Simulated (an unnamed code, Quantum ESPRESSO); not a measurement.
**NaTlCl2 (invented, CuAu-ordered zincblende type): band edges in two programs**

How far can the band-edge numbers of NaTlCl2 (invented, CuAu-ordered zincblende type) be trusted? Compute them twice, with different programs.

Calculated with Quantum ESPRESSO 7.5 and the unnamed code; DFT LDA, scalar-relativistic, plane waves, GBRV ultrasoft pseudopotentials, in the first sound run; inputs show where later runs differ.

## (1) The structure

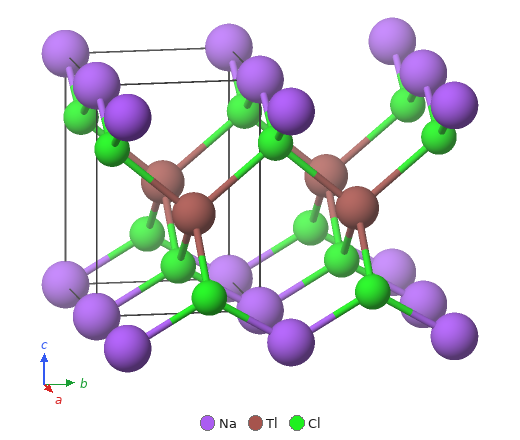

Start, viewed slightly off an axis; sodium purple, thallium brown, chlorine green. 2×2×1 cells are drawn. Some periodic images of atoms are drawn too.

As a file:

```cif
data_structure
_symmetry_space_group_name_H-M 'P 1'
_symmetry_Int_Tables_number 1
_cell_length_a 4.5504
_cell_length_b 4.5504
_cell_length_c 6.4439
_cell_angle_alpha 90.000
_cell_angle_beta 90.000
_cell_angle_gamma 90.000
_cell_volume 133.43
loop_
_atom_site_label
_atom_site_type_symbol
_atom_site_fract_x
_atom_site_fract_y
_atom_site_fract_z
_atom_site_occupancy
Na1 Na 0.00000 0.00000 0.00000 1
Tl2 Tl 0.50000 0.50000 0.50000 1
Cl3 Cl 0.00000 0.50000 0.20590 1
Cl4 Cl 0.50000 0.00000 0.79410 1
```

## (2) Ground state, Quantum ESPRESSO

The self-consistent density of the unstrained cell, on which its band runs build.

Input file scf.in:

```
&control
   calculation = 'scf'
   prefix = 'x'
   outdir = './tmp'
   pseudo_dir = './pseudo'
   tprnfor = .true.
   tstress = .true.
/
&system
   ibrav = 0
   nat = 4
   ntyp = 3
   ecutwfc = 45.0
   ecutrho = 270.0
   occupations = 'fixed'
   nbnd = 20
/
&electrons
   conv_thr = 1.0d-12
   mixing_beta = 0.7
   electron_maxstep = 100
/
ATOMIC_SPECIES
 Na     22.9898  Na.upf
 Tl    204.3800  Tl.upf
 Cl     35.4500  Cl.upf
CELL_PARAMETERS angstrom
     4.550387703    0.000000000    0.000000000
     0.000000000    4.550387703    0.000000000
     0.000000000    0.000000000    6.443850544
ATOMIC_POSITIONS crystal
 Na     0.000000000   0.000000000   0.000000000
 Tl     0.500000000   0.500000000   0.500000000
 Cl     0.000000000   0.500000000   0.205896582
 Cl     0.500000000   0.000000000   0.794103418
K_POINTS automatic
 6 6 4 0 0 0
```

Launch:

```sh
OMP_NUM_THREADS=1 mpirun -n 4 pw.x -nk 4 -in scf.in > scf.out
```

Log:

```text
Program PWSCF v.7.5

     This program is part of the open-source Quantum ESPRESSO suite
     for quantum simulation of materials; please cite
         "P. Giannozzi et al., J. Phys.:Condens. Matter 21 395502 (2009);
         "P. Giannozzi et al., J. Phys.:Condens. Matter 29 465901 (2017);
         "P. Giannozzi et al., J. Chem. Phys. 152 154105 (2020);
     in publications or presentations arising from this work. More details at

     Message from routine setup:
     using ibrav=0 with symmetry is DISCOURAGED, use correct ibrav instead

     G-vector sticks info
     --------------------
     sticks:   dense  smooth     PW     G-vecs:    dense   smooth      PW
     Sum        1597    1057    305                67475    36629    5845

     Using Slab Decomposition

     bravais-lattice index     =            0
     lattice parameter (alat)  =       8.5990  a.u.
     unit-cell volume          =     900.4070 (a.u.)^3
     number of atoms/cell      =            4
     number of atomic types    =            3
     number of electrons       =        36.00
     number of Kohn-Sham states=           20
     kinetic-energy cutoff     =      45.0000  Ry
     charge density cutoff     =     270.0000  Ry
     scf convergence threshold =      1.0E-12
     mixing beta               =       0.7000
     number of iterations used =            8  plain     mixing
     Exchange-correlation=  SLA  PZ   NOGX NOGC
                           (   1   1   0   0   0   0   0)

     celldm(1)=   8.598987  celldm(2)=   0.000000  celldm(3)=   0.000000
     celldm(4)=   0.000000  celldm(5)=   0.000000  celldm(6)=   0.000000

     crystal axes: (cart. coord. in units of alat)
               a(1) = (   1.000000   0.000000   0.000000 )
               a(2) = (   0.000000   1.000000   0.000000 )
               a(3) = (   0.000000   0.000000   1.416110 )

     reciprocal axes: (cart. coord. in units 2 pi/alat)
               b(1) = (  1.000000  0.000000  0.000000 )
               b(2) = (  0.000000  1.000000  0.000000 )
               b(3) = (  0.000000  0.000000  0.706160 )

     PseudoPot. # 1 for Na read from file:
     ./pseudo/Na.upf
     Pseudo is Ultrasoft, Zval =  9.0
     Using radial grid of  819 points,  5 beta functions with:
                l(1) =   0
                l(2) =   0
                l(3) =   1
                l(4) =   1
                l(5) =   2
     Q(r) pseudized with  8 coefficients,  rinner =    1.250   1.250   1.250
                                                       1.250   1.250

     PseudoPot. # 2 for Tl read from file:
     ./pseudo/Tl.upf
     Pseudo is Ultrasoft + core correction, Zval = 13.0
     Using radial grid of  899 points,  6 beta functions with:
                l(1) =   0
                l(2) =   0
                l(3) =   1
                l(4) =   1
                l(5) =   2
                l(6) =   2
     Q(r) pseudized with  6 coefficients,  rinner =    1.100   1.100   1.100
                                                       1.100   1.100

     PseudoPot. # 3 for Cl read from file:
     ./pseudo/Cl.upf
     Pseudo is Ultrasoft + core correction, Zval =  7.0
     Using radial grid of  909 points,  6 beta functions with:
                l(1) =   0
                l(2) =   0
                l(3) =   1
                l(4) =   1
                l(5) =   2
                l(6) =   2
     Q(r) pseudized with  8 coefficients,  rinner =    1.300   1.300   1.300
                                                       1.300   1.300

     atomic species   valence    mass     pseudopotential
     Na                9.00    22.98980     Na( 1.00)
     Tl               13.00   204.38000     Tl( 1.00)
     Cl                7.00    35.45000     Cl( 1.00)

      8 Sym. Ops. (no inversion) found

   Cartesian axes

     site n.     atom                  positions (alat units)
         1        Na     tau(   1) = (   0.0000000   0.0000000   0.0000000  )
         2        Tl     tau(   2) = (   0.5000000   0.5000000   0.7080551  )
         3        Cl     tau(   3) = (   0.0000000   0.5000000   0.2915723  )
         4        Cl     tau(   4) = (   0.5000000   0.0000000   1.1245380  )

     number of k points=    30
                       cart. coord. in units 2pi/alat
        k(    1) = (   0.0000000   0.0000000   0.0000000), wk =   0.0138889
        k(    2) = (   0.0000000   0.0000000   0.1765399), wk =   0.0277778
        k(    3) = (   0.0000000   0.0000000  -0.3530799), wk =   0.0138889
        k(    4) = (   0.0000000   0.1666667   0.0000000), wk =   0.0555556
        k(    5) = (   0.0000000   0.1666667   0.1765399), wk =   0.1111111
        k(    6) = (   0.0000000   0.1666667  -0.3530799), wk =   0.0555556
        k(    7) = (   0.0000000   0.3333333   0.0000000), wk =   0.0555556
        k(    8) = (   0.0000000   0.3333333   0.1765399), wk =   0.1111111
        k(    9) = (   0.0000000   0.3333333  -0.3530799), wk =   0.0555556
        k(   10) = (   0.0000000  -0.5000000   0.0000000), wk =   0.0277778
        k(   11) = (   0.0000000  -0.5000000   0.1765399), wk =   0.0555556
        k(   12) = (   0.0000000  -0.5000000  -0.3530799), wk =   0.0277778
        k(   13) = (   0.1666667   0.1666667   0.0000000), wk =   0.0555556
        k(   14) = (   0.1666667   0.1666667   0.1765399), wk =   0.1111111
        k(   15) = (   0.1666667   0.1666667  -0.3530799), wk =   0.0555556
        k(   16) = (   0.1666667   0.3333333   0.0000000), wk =   0.1111111
[...]
k(   23) = (   0.3333333   0.3333333   0.1765399), wk =   0.1111111
        k(   24) = (   0.3333333   0.3333333  -0.3530799), wk =   0.0555556
        k(   25) = (   0.3333333  -0.5000000   0.0000000), wk =   0.0555556
        k(   26) = (   0.3333333  -0.5000000   0.1765399), wk =   0.1111111
        k(   27) = (   0.3333333  -0.5000000  -0.3530799), wk =   0.0555556
        k(   28) = (  -0.5000000  -0.5000000   0.0000000), wk =   0.0138889
        k(   29) = (  -0.5000000  -0.5000000   0.1765399), wk =   0.0277778
        k(   30) = (  -0.5000000  -0.5000000  -0.3530799), wk =   0.0138889

     Dense  grid:    67475 G-vectors     FFT dimensions: (  45,  45,  64)

     Smooth grid:    36629 G-vectors     FFT dimensions: (  40,  40,  54)

     Initial potential from superposition of free atoms

     starting charge      35.9910, renormalised to      36.0000

     negative rho (up, down):  7.681E-02 0.000E+00
     Starting wfcs are   22 randomized atomic wfcs

     per-process dynamical memory:    57.0 Mb

     Self-consistent Calculation

     iteration #  1     ecut=    45.00 Ry     beta= 0.70
     Davidson diagonalization with overlap
[...]
negative rho (up, down):  7.511E-02 0.000E+00

     total energy              =    -306.92455690 Ry
     estimated scf accuracy    <          1.1E-09 Ry

     iteration # 10     ecut=    45.00 Ry     beta= 0.70
     Davidson diagonalization with overlap
     ethr =  3.09E-12,  avg # of iterations =  5.1

     negative rho (up, down):  7.511E-02 0.000E+00

     total energy              =    -306.92455690 Ry
     estimated scf accuracy    <          6.2E-09 Ry

     iteration # 11     ecut=    45.00 Ry     beta= 0.70
     Davidson diagonalization with overlap
     ethr =  3.09E-12,  avg # of iterations =  3.0

     negative rho (up, down):  7.511E-02 0.000E+00

     total energy              =    -306.92455690 Ry
     estimated scf accuracy    <          4.2E-11 Ry

     iteration # 12     ecut=    45.00 Ry     beta= 0.70
     Davidson diagonalization with overlap
     ethr =  1.16E-13,  avg # of iterations =  4.7

     negative rho (up, down):  7.511E-02 0.000E+00

     total energy              =    -306.92455690 Ry
     estimated scf accuracy    <          1.0E-11 Ry

     iteration # 13     ecut=    45.00 Ry     beta= 0.70
     Davidson diagonalization with overlap
     ethr =  1.00E-13,  avg # of iterations =  2.0

     negative rho (up, down):  7.511E-02 0.000E+00

     End of self-consistent calculation

          k = 0.0000 0.0000 0.0000 (  4551 PWs)   bands (ev):

   -48.0747 -20.6058 -20.5839 -20.5839 -12.2193 -12.0316  -8.0865  -8.0794
    -8.0794  -8.0537  -8.0392  -3.1582  -0.6428  -0.6428  -0.2936  -0.1107
    -0.1107   0.3151   5.1721   6.3240

          k = 0.0000 0.0000 0.1765 (  4582 PWs)   bands (ev):

   -48.0747 -20.6058 -20.5839 -20.5839 -12.1982 -12.0524  -8.0905  -8.0798
    -8.0798  -8.0538  -8.0387  -3.1589  -0.5715  -0.5715  -0.5693  -0.1902
    -0.1902   0.7479   4.8167   6.6995

          k = 0.0000 0.0000-0.3531 (  4586 PWs)   bands (ev):

   -48.0747 -20.6058 -20.5839 -20.5839 -12.1677 -12.0825  -8.0944  -8.0802
    -8.0802  -8.0538  -8.0383  -3.1595  -0.7302  -0.4300  -0.4300  -0.3398
    -0.3398   1.0942   4.4730   7.0302

          k = 0.0000 0.1667 0.0000 (  4577 PWs)   bands (ev):

   -48.0747 -20.6054 -20.5859 -20.5838 -12.1970 -12.0344  -8.0976  -8.0787
    -8.0579  -8.0509  -8.0324  -3.1460  -0.8140  -0.5949  -0.4940  -0.3314
    -0.1320   0.7322   5.3217   5.8565

          k = 0.0000 0.1667 0.1765 (  4583 PWs)   bands (ev):

   -48.0747 -20.6054 -20.5859 -20.5838 -12.1787 -12.0522  -8.0987  -8.0790
    -8.0579  -8.0522  -8.0322  -3.1654  -0.7717  -0.6680  -0.5317  -0.2347
    -0.1992   0.8839   5.1029   5.9695

          k = 0.0000 0.1667-0.3531 (  4592 PWs)   bands (ev):

   -48.0747 -20.6055 -20.5859 -20.5838 -12.1524 -12.0780  -8.0999  -8.0794
    -8.0579  -8.0535  -8.0320  -3.1839  -0.8977  -0.4311  -0.4090  -0.3948
    -0.3258   1.0609   4.8688   6.0988

          k = 0.0000 0.3333 0.0000 (  4594 PWs)   bands (ev):

   -48.0747 -20.6046 -20.5901 -20.5837 -12.1431 -12.0490  -8.0956  -8.0771
    -8.0661  -8.0189  -8.0167  -3.1461  -0.9910  -0.8462  -0.5252  -0.4723
    -0.2008   1.1385   5.0493   6.0631

          k = 0.0000 0.3333 0.1765 (  4595 PWs)   bands (ev):

   -48.0747 -20.6046 -20.5901 -20.5837 -12.1324 -12.0590  -8.0951  -8.0774
    -8.0660  -8.0185  -8.0161  -3.2011  -1.1049  -0.7440  -0.4334  -0.3382
    -0.2352   1.0131   5.1447   5.9283

          k = 0.0000 0.3333-0.3531 (  4596 PWs)   bands (ev):

[...]
-0.2979   0.8827   5.2375   5.8292

          k = 0.0000-0.5000 0.0000 (  4610 PWs)   bands (ev):

[...]
-0.3008   1.2840   4.8922   6.2515

          k = 0.0000-0.5000 0.1765 (  4592 PWs)   bands (ev):

[...]
-0.2924   1.0437   4.9415   6.3265

          k = 0.0000-0.5000-0.3531 (  4596 PWs)   bands (ev):

[...]
-0.2840   0.7362   4.9902   6.4025

          k = 0.1667 0.1667 0.0000 (  4561 PWs)   bands (ev):

[...]
-0.2240   0.9438   5.5410   5.5705

          k = 0.1667 0.1667 0.1765 (  4581 PWs)   bands (ev):

[...]
-0.2200   1.0173   5.3584   5.8548

          k = 0.1667 0.1667-0.3531 (  4598 PWs)   bands (ev):

[...]
-0.2523   1.1041   5.2556   6.0838

          k = 0.1667 0.3333 0.0000 (  4579 PWs)   bands (ev):

[...]
-0.3186   1.2011   5.0566   5.9502

          k = 0.1667 0.3333 0.1765 (  4593 PWs)   bands (ev):

[...]
k = 0.1667 0.3333-0.3531 (  4604 PWs)   bands (ev):

[...]
k = 0.1667-0.5000 0.0000 (  4604 PWs)   bands (ev):

[...]
k = 0.1667-0.5000 0.1765 (  4604 PWs)   bands (ev):

[...]
k = 0.1667-0.5000-0.3531 (  4596 PWs)   bands (ev):

[...]
k = 0.3333 0.3333 0.0000 (  4581 PWs)   bands (ev):

[...]
k = 0.3333 0.3333 0.1765 (  4594 PWs)   bands (ev):

[...]
-0.3940   1.2853   5.2292   5.4261

          k = 0.3333 0.3333-0.3531 (  4594 PWs)   bands (ev):

[...]
-0.3236   1.3450   5.5978   5.6010

          k = 0.3333-0.5000 0.0000 (  4604 PWs)   bands (ev):

[...]
-0.4760   1.2074   4.7881   5.1076

          k = 0.3333-0.5000 0.1765 (  4600 PWs)   bands (ev):

[...]
-0.4459   1.3184   5.0473   5.3620

          k = 0.3333-0.5000-0.3531 (  4572 PWs)   bands (ev):

   -48.0747 -20.6029 -20.5921 -20.5898 -12.0584 -12.0560  -8.0855  -8.0706
    -8.0270  -8.0005  -7.9982  -3.1852  -1.1190  -1.1018  -0.7197  -0.5694
    -0.4344   1.4302   5.3711   5.6673

          k =-0.5000-0.5000 0.0000 (  4544 PWs)   bands (ev):

   -48.0746 -20.6024 -20.5920 -20.5920 -12.0474 -12.0474  -8.0909  -8.0589
    -8.0171  -8.0014  -8.0014  -3.2808  -1.1136  -0.7149  -0.6396  -0.6396
    -0.4811   1.1246   4.7378   4.7378

          k =-0.5000-0.5000 0.1765 (  4576 PWs)   bands (ev):

   -48.0746 -20.6024 -20.5920 -20.5920 -12.0476 -12.0476  -8.0907  -8.0590
    -8.0162  -7.9993  -7.9993  -3.2241  -1.0796  -0.9626  -0.6844  -0.6844
    -0.5249   1.3625   5.0546   5.0546

          k =-0.5000-0.5000-0.3531 (  4536 PWs)   bands (ev):

   -48.0746 -20.6024 -20.5920 -20.5920 -12.0477 -12.0477  -8.0906  -8.0590
    -8.0151  -7.9973  -7.9973  -3.1603  -1.1803  -1.0396  -0.7276  -0.7276
    -0.5747   1.5640   5.4621   5.4621

     highest occupied, lowest unoccupied level (ev):     1.5640    4.4730

!    total energy              =    -306.92455690 Ry
     estimated scf accuracy    <          3.1E-13 Ry

     The total energy is the sum of the following terms:
     one-electron contribution =    -152.24493173 Ry
     hartree contribution      =      90.82411343 Ry
     xc contribution           =     -94.62368586 Ry
     ewald contribution        =    -150.88005274 Ry

     convergence has been achieved in  13 iterations

     negative rho (up, down):  7.511E-02 0.000E+00

     Forces acting on atoms (cartesian axes, Ry/au):

     atom    1 type  1   force =     0.00000000    0.00000000    0.00000000
     atom    2 type  2   force =     0.00000000    0.00000000    0.00000000
     atom    3 type  3   force =     0.00000000    0.00000000    0.00000188
     atom    4 type  3   force =     0.00000000    0.00000000   -0.00000188

     Total force =     0.000003     Total SCF correction =     0.000001
     SCF correction compared to forces is large: reduce conv_thr to get better values

     Computing stress (Cartesian axis) and pressure

     negative rho (up, down):  7.511E-02 0.000E+00
          total   stress  (Ry/bohr**3)                   (kbar)     P=       -0.57
  -0.00000407   0.00000000   0.00000000           -0.60        0.00        0.00
   0.00000000  -0.00000407   0.00000000            0.00       -0.60        0.00
   0.00000000   0.00000000  -0.00000339            0.00        0.00       -0.50

     Writing all to output data dir ./tmp/x.save/ :
     XML data file, charge density, pseudopotentials, collected wavefunctions

   JOB DONE.
```

Run time: 23 s. Hardware: 4 MPI ranks of Intel Xeon Platinum 8375C at 2.90GHz (Ice Lake), shared host; peak memory 0.17 GiB.

This step gave:

```yaml
free_energy: -4175.9213 eV
energy_per_atom: -1043.9803 eV
volume_per_atom: 33.36 Å³
pressure: -0.05667 GPa
gap_on_the_ground_state_mesh: 2.909 eV
```

At this level the gap is 2.91 eV on the k-mesh of the self-consistent run, which can miss the band edges.

(Continued in part 2 of 5.)

[Launcher and loader lines and one remark on files are left out of these logs.]

[Logs are printed without paths, hosts, clocks, repeated set-up lines and the standing remarks that a program may print on its own settings, such as how far it seeks lower states.]

[Hosts, paths, dates, database ids (printed as entryN), source tags and the programs' standing remarks are cut or masked in the printed files.]
